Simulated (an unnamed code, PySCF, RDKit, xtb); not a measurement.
# Solving SiSeClF, step by step, part 2 of 2

Given the formula SiSeClF and nothing else, which arrangement of the atoms is the most stable in the gas at 400 K, and what are its properties?

xtb, the unnamed code and PySCF; isolated molecules.

## 12. Density, orbitals and dipole (PBE0/def2-TZVPD)

Input file input.yaml:

```yaml
crystal:
  periodic: [false, false, false]
  atoms:
    - {symbol: Cl, position_ang: [2.298767, 0.071151, -1.817176]}
    - {symbol: F, position_ang: [1.138673, 1.029389, 0.629227]}
    - {symbol: Se, position_ang: [2.677662, -1.777951, 1.353173]}
    - {symbol: Si, position_ang: [2.017118, -0.234692, 0.168209]}
basis:
  gaussian: {orbitals: def2-TZVPD}
hamiltonian: {xc: {name: PBE0}}
output: {forces: true, orbitals: {seedname: orbitals}}
```

Command:

```
dft run input.yaml --threads 2 --pin off --max-ram 4350MiB --events-out events.jsonl --progress --plain --runs-dir runs
```

What it wrote, cut to the lines that bear on the results:

```text
Warning: RAYON_NUM_THREADS=2 ignored (pool sized by the plan → 2); use --threads N
Functional definition: PBE0
  name "PBE0"
[...]
1254 factors; their error is unknown
[...]
mean field -88454.46224928 eV, -3250.6415310729 hartree, gradient 5.5e-5 eV, S^2 0.000000; 0 other end points of the search recorded, 0 dependent functions left out
[...]
reference -88454.46229755 eV, -3250.6415328468 hartree; 37, 37 occupied and 149, 149 virtual orbitals, 1254 factors
Total energy: -88454.46229755 eV, -3250.6415328468 hartree
Atom 0 at     2.298767     0.071151    -1.817176 Å, force    -0.047634    -0.052096     0.336736 eV/Å
Atom 1 at     1.138673     1.029389     0.629227 Å, force     0.530771    -0.767801    -0.268162 eV/Å
Atom 2 at     2.677662    -1.777951     1.353173 Å, force    -0.016659     0.033730    -0.016471 eV/Å
Atom 3 at     2.017118    -0.234692     0.168209 Å, force    -0.466478     0.786167    -0.052102 eV/Å
Dipole moment:    -0.009980     0.101871    -0.220884 e Å
```

Run time: 3.6 s. Hardware: 2 threads of Intel Xeon 6975P-C (Granite Rapids), shared host.

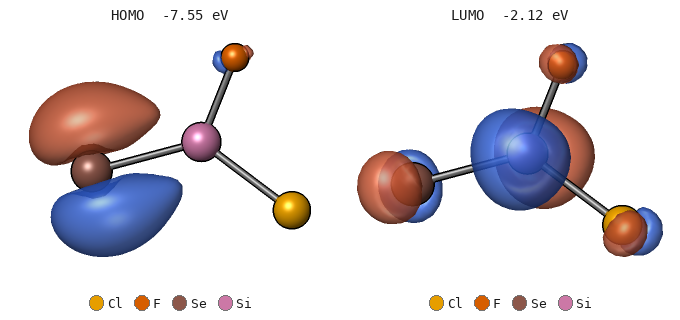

Frontier orbitals of this run, surfaces at ±0.2 Å^-3/2.

## 13. Frequencies after a tight-binding relaxation (GFN2-xTB)

Input file start.xyz:

```xyz
4
c552a
Cl     2.298767     0.071151    -1.817176
F      1.138673     1.029389     0.629227
Se     2.677662    -1.777951     1.353173
Si     2.017118    -0.234692     0.168209
```

Command:

```
xtb start.xyz --gfn 2 --ohess tight
```

What it wrote, cut to the lines that bear on the results:

```text
* xtb version 6.7.1
[...]
          :  # basis functions                  34          :
[...]
          :  # electrons                        24          :
[...]
          :  Hamiltonian                  GFN2-xTB          :
[...]
          :  net charge                          0          :
          :  unpaired electrons                  0          :
[...]
   *** convergence criteria satisfied after 17 iterations ***
[...]
   *** GEOMETRY OPTIMIZATION CONVERGED AFTER 6 ITERATIONS ***
[...]
   *** convergence criteria satisfied after 3 iterations ***
[...]
         ::                     SUMMARY                     ::
         :::::::::::::::::::::::::::::::::::::::::::::::::::::
         :: total energy             -14.319272770364 Eh    ::
         :: gradient norm              0.000190890192 Eh/a0 ::
         :: HOMO-LUMO gap              3.259359592009 eV    ::
         ::.................................................::
         :: SCC energy               -14.363305408923 Eh    ::
         :: -> isotropic ES            0.026444749533 Eh    ::
         :: -> anisotropic ES         -0.004786989696 Eh    ::
         :: -> anisotropic XC         -0.016694544322 Eh    ::
         :: -> dispersion             -0.003502775781 Eh    ::
         :: repulsion energy           0.044032638559 Eh    ::
         :: add. restraining           0.000000000000 Eh    ::
         :: total charge               0.000000000000 e     ::
         :::::::::::::::::::::::::::::::::::::::::::::::::::::
[...]
        12        2.0000           -0.3910982             -10.6423 (HOMO)
        13                         -0.2713188              -7.3830 (LUMO)
[...]
     #   Z          covCN         q      C6AA      α(0)
     1  17 Cl       0.806    -0.150   103.722    15.580
     2   9 F        0.706    -0.221    11.460     3.997
     3  34 Se       0.887    -0.148   231.460    26.663
     4  14 Si       2.397     0.518   175.522    28.854
[...]
molecular dipole:
                 x           y           z       tot (Debye)
 q only:        0.125      -0.198      -0.019
   full:       -0.216       0.907      -1.429       4.338
molecular quadrupole (traceless):
[...]
          | TOTAL ENERGY              -14.319272770366 Eh   |
          | TOTAL ENTHALPY            -14.307506511225 Eh   |
          | TOTAL FREE ENERGY         -14.344376777611 Eh   |
          | GRADIENT NORM               0.000191025936 Eh/α |
[...]
```

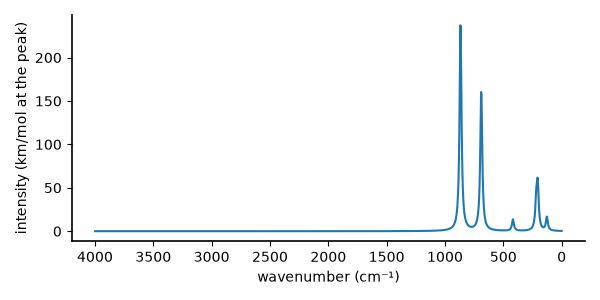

Harmonic infrared spectrum, unscaled, lines broadened by 10 cm⁻¹.

## 14. Electronic excitations (TD-CAM-B3LYP/def2-SVPD)

An in-house driver calls PySCF's response routines at TD-CAM-B3LYP/def2-SVPD; it has no typed input.

What it wrote:

```text
coarse grid: 25360 points
cycle   1  E = -3250.6407468352  dE = -4.133e-01  |g| = 6.063e-01  |ddm| = 2.553e+00
cycle   2  E = -3250.5838449570  dE =  5.690e-02  |g| = 8.187e-01  |ddm| = 1.686e+00
cycle   3  E = -3250.7358930535  dE = -1.520e-01  |g| = 6.362e-02  |ddm| = 9.392e-01
cycle   4  E = -3250.7363664957  dE = -4.734e-04  |g| = 1.519e-02  |ddm| = 6.720e-02
cycle   5  E = -3250.7364236960  dE = -5.720e-05  |g| = 4.867e-03  |ddm| = 2.608e-02
cycle   6  E = -3250.7364325077  dE = -8.812e-06  |g| = 2.084e-03  |ddm| = 1.054e-02
final grid: 48352 points
cycle   7  E = -3250.7363545997  dE = -5.948e-07  |g| = 2.634e-03  |ddm| = 4.920e-03
cycle   8  E = -3250.7363537047  dE =  8.949e-07  |g| = 3.487e-03  |ddm| = 6.671e-03
cycle   9  E = -3250.7363562039  dE = -2.499e-06  |g| = 1.539e-04  |ddm| = 3.437e-03
cycle  10  E = -3250.7363562268  dE = -2.293e-08  |g| = 1.205e-04  |ddm| = 4.736e-04
cycle  11  E = -3250.7363562344  dE = -7.636e-09  |g| = 2.020e-05  |ddm| = 3.837e-04
cycle  12  E = -3250.7363562346  dE = -1.319e-10  |g| = 4.034e-06  |ddm| = 3.244e-05
converged SCF energy = -3250.7363562346

Static polarisability (au): isotropic 67.349, principal 51.973 58.988 91.085

Singlet excitations
state   eV       nm        f      main configurations
  1   3.8886    318.8   0.00002   H->L 0.99
  2   4.2746    290.0   0.01616   H->L+1 0.97
  3   4.6682    265.6   0.02543   H-1->L+1 0.97
  4   5.0165    247.2   0.07814   H-1->L 0.88
  5   6.9101    179.4   0.00125   H-2->L 0.83, H-1->L+2 0.09
  6   6.9814    177.6   0.00971   H->L+2 0.52, H-2->L+1 0.30, H->L+3 0.09
  7   7.0196    176.6   0.01287   H-1->L+2 0.46, H-1->L+3 0.17, H-1->L+6 0.13
  8   7.2848    170.2   0.08780   H->L+4 0.24, H->L+6 0.24, H-2->L+1 0.23

Triplet excitations (Tamm-Dancoff, eV): 3.5933 3.6256 3.8635
```

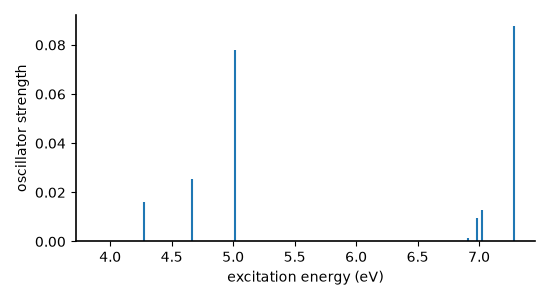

Vertical excitations as sticks.

The roots found:

| excited state | energy (eV) | strength |
| --- | --- | --- |
| 1 | 3.889 | 0.0000 |
| 2 | 4.275 | 0.0162 |
| 3 | 4.668 | 0.0254 |
| 4 | 5.016 | 0.0781 |
| 5 | 6.910 | 0.0013 |
| 6 | 6.981 | 0.0097 |
| 7 | 7.020 | 0.0129 |
| 8 | 7.285 | 0.0878 |

## 15. NMR shieldings (GIAO PBE0/pcSseg-1)

An in-house driver calls PySCF's response routines at GIAO PBE0/pcSseg-1; it has no typed input.

What it wrote:

```text
coarse grid: 25360 points
cycle   1  E = -3250.1805921172  dE = -4.993e-01  |g| = 8.543e-01  |ddm| = 2.331e+00
cycle   2  E = -3250.0570277187  dE =  1.236e-01  |g| = 1.009e+00  |ddm| = 1.399e+00
cycle   3  E = -3250.2531340286  dE = -1.961e-01  |g| = 2.736e-01  |ddm| = 1.112e+00
cycle   4  E = -3250.2671518749  dE = -1.402e-02  |g| = 6.916e-02  |ddm| = 3.065e-01
cycle   5  E = -3250.2678203918  dE = -6.685e-04  |g| = 2.689e-02  |ddm| = 1.003e-01
cycle   6  E = -3250.2680212696  dE = -2.009e-04  |g| = 3.861e-03  |ddm| = 3.398e-02
cycle   7  E = -3250.2680248237  dE = -3.554e-06  |g| = 1.276e-03  |ddm| = 5.129e-03
final grid: 48352 points
cycle   8  E = -3250.2679990929  dE =  2.434e-07  |g| = 1.670e-03  |ddm| = 3.785e-03
cycle   9  E = -3250.2679983448  dE =  7.481e-07  |g| = 2.443e-03  |ddm| = 5.024e-03
cycle  10  E = -3250.2679998264  dE = -1.482e-06  |g| = 3.165e-04  |ddm| = 3.039e-03
cycle  11  E = -3250.2679998531  dE = -2.670e-08  |g| = 4.873e-05  |ddm| = 3.895e-04
cycle  12  E = -3250.2679998539  dE = -8.322e-10  |g| = 1.058e-05  |ddm| = 7.188e-05
converged SCF energy = -3250.2679998539

GIAO shielding tensors (ppm)
atom      isotropic    diamagn.    paramagn.     s11        s22        s33       span
  0 Cl     732.998    1147.352    -414.354    550.366    610.494   1038.135    487.769
  1 F      207.333     471.826    -264.493    103.356    182.362    336.280    232.924
  2 Se    1940.844    3001.351   -1060.507   1527.503   2008.807   2286.220    758.717
  3 Si     296.586     878.971    -582.384     33.792    236.745    619.222    585.430
```

Isotropic shieldings, averaged over atoms that the bond graph makes equivalent (absolute, not shifts; non-relativistic, which misses 10 ppm and more beside bromine and heavier atoms):

| atoms | shielding (ppm) |
| --- | --- |
| Cl1 | 733.0 |
| F2 | 207.3 |
| Se3 | 1940.8 |
| Si4 | 296.6 |

## 16. The cation at the same geometry (PBE0/def2-TZVPD)

input.yaml, as its differences from that of step 12:

```diff
@@ -9,3 +9,4 @@
   gaussian: {orbitals: def2-TZVPD}
-hamiltonian: {xc: {name: PBE0}}
-output: {forces: true, orbitals: {seedname: orbitals}}
+total_charge: 1
+magnetization: {spin_polarized: true, initial_magnetization: 1}
+hamiltonian: {xc: pbe0}
```

Command:

```
dft run input.yaml --threads 2 --pin off --max-ram 4350MiB --events-out events.jsonl --progress --plain --runs-dir runs
```

What it wrote:

```text
Warning: RAYON_NUM_THREADS=2 ignored (pool sized by the plan → 2); use --threads N
Functional definition: PBE0
  name "PBE0"
  parameter a = 0.25
  parameter kappa = 0.804
  parameter beta = 0.06672455060314922
  exchange = (1 - a)*pbe_x(kappa = kappa, mu = beta*pi^2/3) + a*exact_x
  correlation = pbe_c(beta = beta)
1254 factors; their error is unknown
mean field evaluation 1: about -88437.5776 eV, gradient 4.7e1 eV
mean field evaluation 2: about -88376.8590 eV, gradient 1.3e2 eV
mean field evaluation 4: about -88444.2977 eV, gradient 6.1e0 eV
mean field evaluation 8: about -88444.4353 eV, gradient 1.2e-1 eV
mean field evaluation 16: about -88444.7639 eV, gradient 5.5e-4 eV
mean field -88444.76386970 eV, -3250.2851221973 hartree, gradient 2.0e-5 eV, S^2 0.754600; 1 other end points of the search recorded, 0 dependent functions left out
reference -88444.76390755 eV, -3250.2851235883 hartree; 37, 36 occupied and 149, 150 virtual orbitals, 1254 factors
Total energy: -88444.76390755 eV, -3250.2851235883 hartree
```

Wall time 11 s (2 threads of Intel Xeon 6975P-C (Granite Rapids), shared host); peak memory 1.1 GiB.

Difference from the parent: 9.70 eV.

## 17. The anion at the same geometry (PBE0/def2-TZVPD)

input.yaml, as its differences from that of step 16:

```diff
@@ -9,4 +9,5 @@
   gaussian: {orbitals: def2-TZVPD}
-total_charge: 1
+total_charge: -1
 magnetization: {spin_polarized: true, initial_magnetization: 1}
 hamiltonian: {xc: pbe0}
+scf: {lower_state_search: off}
```

Command:

```
dft run input.yaml --threads 2 --pin off --max-ram 4350MiB --events-out events.jsonl --progress --plain --runs-dir runs
```

What it wrote, cut to the lines that bear on the results:

```text
Warning: RAYON_NUM_THREADS=2 ignored (pool sized by the plan → 2); use --threads N
Functional definition: PBE0
  name "PBE0"
[...]
1254 factors; their error is unknown
[...]
mean field -88454.91201127 eV, -3250.6580595213 hartree, gradient 9.2e-6 eV, S^2 0.761426; 0 other end points of the search recorded, 0 dependent functions left out
reference -88454.91204234 eV, -3250.6580606631 hartree; 38, 37 occupied and 148, 149 virtual orbitals, 1254 factors
Total energy: -88454.91204234 eV, -3250.6580606631 hartree
Checks for a lower state left out: stability, starts, cluster_reference, orbital_swaps, neighbouring_geometries, increment
```

Run time: 3.3 s. Hardware: 2 threads of Intel Xeon 6975P-C (Granite Rapids), shared host; peak memory 0.67 GiB.

Parent less the species with the added electron: 0.45 eV.

## 18. The triplet at the same geometry (PBE0/def2-TZVPD)

Input file input.yaml:

```yaml
basis:
  gaussian: {orbitals: def2-TZVPD}
crystal:
  periodic: [false, false, false]
  atoms:
    - {symbol: Cl, position_ang: [2.298767, 0.071151, -1.817176]}
    - {symbol: F, position_ang: [1.138673, 1.029389, 0.629227]}
    - {symbol: Se, position_ang: [2.677662, -1.777951, 1.353173]}
    - {symbol: Si, position_ang: [2.017118, -0.234692, 0.168209]}
magnetization: {spin_polarized: true, initial_magnetization: 2}
hamiltonian: {xc: {name: PBE0}}
```

Command:

```
dft run input.yaml --threads 2 --pin off --max-ram 4350MiB --events-out events.jsonl --progress --plain --runs-dir runs
```

What it wrote:

```text
Warning: RAYON_NUM_THREADS=2 ignored (pool sized by the plan → 2); use --threads N
Functional definition: PBE0
  name "PBE0"
  parameter a = 0.25
  parameter kappa = 0.804
  parameter beta = 0.06672455060314922
  exchange = (1 - a)*pbe_x(kappa = kappa, mu = beta*pi^2/3) + a*exact_x
  correlation = pbe_c(beta = beta)
1254 factors; their error is unknown
mean field evaluation 1: about -88448.3006 eV, gradient 2.5e1 eV
mean field evaluation 2: about -88442.1873 eV, gradient 5.1e1 eV
mean field evaluation 4: about -88450.3356 eV, gradient 1.7e0 eV
mean field evaluation 8: about -88450.6808 eV, gradient 2.2e-1 eV
mean field evaluation 16: about -88450.6809 eV, gradient 1.5e-4 eV
mean field evaluation 32: about -88450.8170 eV, gradient 1.9e-4 eV
mean field evaluation 64: about -88450.8527 eV, gradient 5.5e-5 eV
mean field -88450.85265160 eV, -3250.5088808052 hartree, gradient 1.7e-6 eV, S^2 2.010782; 4 other end points of the search recorded, 0 dependent functions left out
reference -88450.85270016 eV, -3250.5088825896 hartree; 38, 36 occupied and 148, 150 virtual orbitals, 1254 factors
Total energy: -88450.85270016 eV, -3250.5088825896 hartree
```

Wall time 42 s (2 threads of Intel Xeon 6975P-C (Granite Rapids), shared host); peak memory 1.1 GiB.

It lies 3.61 eV above the singlet.

## 19. Stability of the closed-shell solution (PBE0/def2-SVP)

Input file input.xyz:

```xyz
4
ClFSeSi
Cl     2.298767     0.071151    -1.817176
F      1.138673     1.029389     0.629227
Se     2.677662    -1.777951     1.353173
Si     2.017118    -0.234692     0.168209
```

Input file calc.py:

```python
from pyscf import gto, dft

mol = gto.M(
    atom='input.xyz',
    basis='def2-svp',
    verbose=3,
    max_memory=3100,
)

mf = dft.RKS(mol, xc='pbe0')
mf = mf.density_fit(auxbasis='def2-universal-jkfit')
mf.max_cycle = 100
mf.grids.level = 3
mf.kernel()
if not mf.converged:
    mf = mf.newton().run(mf.mo_coeff, mf.mo_occ)

etot = mf.e_tot
print(f'total energy: {etot:.8f} hartree')
mo_i, mo_e, stable_i, stable_e = mf.stability(internal=True, external=True, return_status=True)
print('stable: internal', stable_i, 'external', stable_e)
```

Command:

```
OMP_NUM_THREADS=2 python calc.py
```

What it wrote:

```text
converged SCF energy = -3249.95094269326
total energy: -3249.95094269 hartree
<class 'pyscf.df.df_jk.DFRKS'> wavefunction is stable in the internal stability analysis
<class 'pyscf.df.df_jk.DFRKS'> wavefunction is stable in the real -> complex stability analysis
<class 'pyscf.df.df_jk.DFRKS'> wavefunction is stable in the RHF/RKS -> UHF/UKS stability analysis
stable: internal True external True
```

## 20. Outcome

What follows sums up all 2 parts.

| quantity | value |
| --- | --- |
| lowest structure found | F[Si](Cl)=[Se], singlet, Cs |
| next finalist | [F][Si][Se][Cl] ‡, singlet, 47.2 kcal/mol higher in G |
| share at equilibrium, among the finalists | 100.0 % |
| funnel | 16 starts, 8 minima at GFN2-xTB, 7 screening runs, 3 relaxed, 3 ranked |
| harmonic wavenumbers, lowest and highest (PBE0-D3(BJ)/def2-SVP) | 165 and 951 cm⁻¹ |
| rotational constants, same geometry | 0.1773, 0.0459, 0.03646 cm⁻¹ |
| dipole moment (PBE0/def2-TZVPD) | 1.17 D |
| HOMO energy (PBE0/def2-TZVPD) | -7.55 eV |
| LUMO energy (PBE0/def2-TZVPD) | -2.12 eV |
| HOMO–LUMO gap (PBE0/def2-TZVPD) | 5.44 eV |
| lowest excitation (TD-CAM-B3LYP/def2-SVPD) | 3.89 eV (f = 0.000) |
| strongest of the states computed, same level | 7.28 eV (f = 0.088) |
| lowest triplet excitation, same level, Tamm-Dancoff | 3.59 eV |
| vertical ionisation energy | 9.70 eV |
| vertical electron affinity | 0.45 eV |
| vertical triplet less singlet | +3.61 eV |

In words: The search ends on `F[Si](Cl)=[Se]`. The margin of 47.2 kcal/mol over the next finalist is beyond the usual error of the last level; it says nothing of structures that weren't ranked. PBE0-D3(BJ)/def2-SVP, HF/def2-TZVPP and MP2/def2-TZVPP already put its bonding pattern lowest among the structures in one piece. Lowest found is not proven lowest: the search is finite, and each finalist counts with one conformer.

‡ marks the bonded skeleton alone, with all bonds drawn single: no Lewis structure was assigned that passes a check against the bond lengths.
